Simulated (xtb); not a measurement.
Polarizability calculation of C₄H₁₂Cl₂N₂Sn

C₄H₁₂Cl₂N₂Sn, SMILES C[N](C)[Sn]([Cl])([Cl])[N](C)C, computed with PTB (xtb 6.7.1 later snapshot).

The geometry comes from this level: PBE0-D4/def2-TZVP.

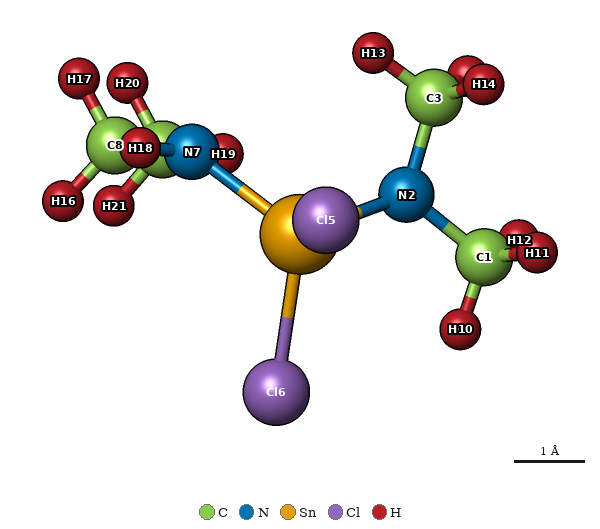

The structure as given in the input (ball-and-stick view, seen at a tilt; atoms are numbered from 1 in the order of the input). Sticks mark near contacts. Bond lengths as drawn: Cl–Sn 2.33 Å, C–H 1.09 to 1.10 Å, C–N 1.45 Å and N–Sn 2.00 Å.

Input (struc.xyz):
```
21

C      1.61730    -0.26400    -2.44880
N      1.11640    -0.36910    -1.09660
C      1.69500    -1.47250    -0.35840
Sn    -0.80200     0.03680    -0.72340
Cl    -2.29030    -1.67820    -1.23710
Cl    -1.36550     1.84540    -2.07660
N     -0.97680     0.36320     1.23820
C     -2.28080     0.29230     1.85900
C     -0.13700     1.40440     1.79330
H      1.15210     0.57530    -2.96890
H      1.45040    -1.17510    -3.04250
H      2.69840    -0.08010    -2.42230
H      1.29260    -1.51070     0.65690
H      1.52210    -2.44940    -0.83390
H      2.77990    -1.32990    -0.28000
H     -2.84440     1.23440     1.78810
H     -2.16370     0.05670     2.92400
H     -2.87990    -0.50130     1.40890
H      0.83760     1.41830     1.29910
H      0.03390     1.20560     2.85870
H     -0.57980     2.40810     1.70940
```

Launch command:
```bash
xtb struc.xyz --ptb --alpha | tee xtb.out
```

Output:
```
* xtb version 6.7.1
   ID    Z sym.   atoms
    1    6 C      1, 3, 8, 9
    2    7 N      2, 7
    3   50 Sn     4
    4   17 Cl     5, 6
    5    1 H      10-21

           -------------------------------------------------
          |                Calculation Setup                |
           -------------------------------------------------

          program call               : xtb struc.xyz --ptb --alpha
          coordinate file            : struc.xyz
          omp threads                :                     1

           -------------------------------------------------
          |                      P T B                      |
           -------------------------------------------------

                              @@@ @

          ...................................................
          :                      SETUP                      :
          :.................................................:
          :  # atomic orbitals                 177          :
          :  # shells                           81          :
          :  # electrons                        56          :
          :  # open shells                       0          :
          :  max. iterations                     2          :
          :  Hamiltonian                       PTB          :
          :  PC potential                    false          :
          :  electronic temp.          300.0000000     K    :
          :  -> integral cutoff          0.2500000E+02      :
          :  verbosity level                     2          :
          ...................................................

          --- Calculation progress: ---
              1st iteration...
              2nd iteration...
          --- Two-step SCF done. ---

           -------------------------------------------------
          |                Property Printout                |
           -------------------------------------------------

    * Orbital Energies and Occupations

         #    Occupation            Energy/Eh            Energy/eV
      -------------------------------------------------------------
         1        2.0000           -1.1062309             -30.1021
       ...           ...                  ...                  ...
        16        2.0000           -0.5237983             -14.2533
        17        2.0000           -0.5133328             -13.9685
        18        2.0000           -0.5114618             -13.9176
        19        2.0000           -0.5029538             -13.6861
        20        2.0000           -0.5028608             -13.6835
        21        2.0000           -0.4863393             -13.2340
        22        2.0000           -0.4796007             -13.0506
        23        2.0000           -0.4666995             -12.6995
        24        2.0000           -0.4631603             -12.6032
        25        2.0000           -0.4575441             -12.4504
        26        2.0000           -0.4293597             -11.6835
        27        2.0000           -0.3574752              -9.7274
        28        2.0000           -0.3494124              -9.5080 (HOMO)
        29                          0.0732713               1.9938 (LUMO)
        30                          0.1105404               3.0080
        31                          0.1123437               3.0570
        32                          0.1219792               3.3192
        33                          0.1638987               4.4599
        34                          0.1677668               4.5652
        35                          0.1838943               5.0040
        36                          0.1985385               5.4025
        37                          0.2066025               5.6219
        38                          0.2102127               5.7202
        39                          0.2113235               5.7504
       ...                                ...                  ...
       177                        221.2934802            6021.7021
      -------------------------------------------------------------
                  HL-Gap            0.4226837 Eh           11.5018 eV
             Fermi-level            0.0000000 Eh            0.0000 eV

    * Atomic partial charges (q)     Shell populations (p)
    ------------------------------------------------------------------------------------
      #  sym   q                     1          2          3          4          5
    ------------------------------------------------------------------------------------
      1  C    -0.17063               0.53559    0.26637    2.17571    0.85371    0.33925
      2  N    -0.14158               0.76724    0.32413    2.79392    1.12909    0.12720
      3  C    -0.16308               0.53408    0.26531    2.17128    0.85424    0.33817
      4  Sn    0.72504               0.61697    0.19441    1.26514    0.33752    0.86092
      5  Cl   -0.15834               1.31139    0.51813    4.04377    1.26160    0.02345
      6  Cl   -0.15834               1.31139    0.51811    4.04382    1.26156    0.02345
      7  N    -0.14159               0.76731    0.32419    2.79373    1.12918    0.12719
      8  C    -0.17057               0.53561    0.26638    2.17569    0.85380    0.33909
      9  C    -0.16300               0.53412    0.26536    2.17117    0.85435    0.33801
     10  H     0.03740               0.68455    0.14047    0.13758
     11  H     0.04129               0.68165    0.14387    0.13319
     12  H     0.05352               0.67747    0.13782    0.13119
     13  H     0.04546               0.68072    0.13980    0.13402
     14  H     0.04072               0.68166    0.14458    0.13304
     15  H     0.05271               0.67728    0.13877    0.13123
     16  H     0.04127               0.68165    0.14386    0.13322
     17  H     0.05350               0.67747    0.13785    0.13119
     18  H     0.03733               0.68457    0.14048    0.13762
     19  H     0.04541               0.68074    0.13983    0.13401
     20  H     0.05271               0.67726    0.13882    0.13121
     21  H     0.04077               0.68163    0.14462    0.13298
    ------------------------------------------------------------------------------------
      total:   0.00000

Wiberg/Mayer (AO) data.
largest (>0.10) Wiberg bond orders for each atom

 ---------------------------------------------------------------------------
     #   Z sym  total        # sym  WBO       # sym  WBO       # sym  WBO
 ---------------------------------------------------------------------------
     1   6      4.054 --     2      1.023    10      1.018    11      0.992
                            12      0.986
     2   7      2.967 --     1      1.023     3      1.017     4      0.942
     3   6      4.042 --     2      1.017    13      1.010    14      0.992
                            15      0.986
     4  50      3.675 --     2      0.942     7      0.941     6      0.857
                             5      0.857
     5  17      0.962 --     4      0.857
     6  17      0.962 --     4      0.857
     7   7      2.966 --     8      1.023     9      1.017     4      0.941
     8   6      4.054 --     7      1.023    18      1.018    16      0.992
                            17      0.986
     9   6      4.042 --     7      1.017    19      1.010    21      0.992
                            20      0.986
    10   1      1.005 --     1      1.018
    11   1      0.998 --     1      0.992
    12   1      0.985 --     1      0.986
    13   1      0.999 --     3      1.010
    14   1      0.998 --     3      0.992
    15   1      0.986 --     3      0.986
    16   1      0.998 --     8      0.992
    17   1      0.985 --     8      0.986
    18   1      1.005 --     8      1.018
    19   1      0.999 --     9      1.010
    20   1      0.986 --     9      0.986
    21   1      0.998 --     9      0.992
 ---------------------------------------------------------------------------

Topologies differ in total number of bonds
Writing topology from bond orders to xtbtopo.mol

 --------------------------------------
    Molecular dipole moment (a.u.)
    X        Y        Z
 --------------------------------------
    0.4927  -0.0219   0.4484
 --------------------------------------
    Total dipole moment (a.u. / Debye):
    0.6666   1.6943

 --------------------------------------
    Molecular quadrupole tensor: (a.u.)
         X         Y         Z
    X    0.0322
    Y   -7.4552   -1.4122
    Z  -10.0839    8.5527    1.3800

 --------------------------------------
    Numerical polarizability tensor: (a.u.)
         X         Y         Z
    X  110.6644    2.0349   -1.0776
    Y    2.0349  106.9388   -2.3573
    Z   -1.0776   -2.3573  110.6601
 --------------------------------------
    Total isotropic dipole polarizability (a.u. / Å³):
  109.4211  16.2145

------------------------------------------------------------------------
------------------------------------------------------------------------
 total:
 *  cpu-time:     0 d,  0 h,  0 min,  0.150 sec
 * ratio c/w:     1.000 speedup
 SCF:
 *  cpu-time:     0 d,  0 h,  0 min,  0.148 sec
 * ratio c/w:     1.000 speedup
```

Standard error:
```
normal termination of xtb
```

Results in brief:

| quantity | value |
| --- | --- |
| outcome | converged |
| electrons treated | 56 |
| HOMO | −9.51 eV |
| LUMO | 1.99 eV |
| dipole moment | 1.69 D |
| hardware | 1 thread of Arm Neoverse V2, 24 GiB of memory available, shared host |
| peak memory | 0.073 GiB |
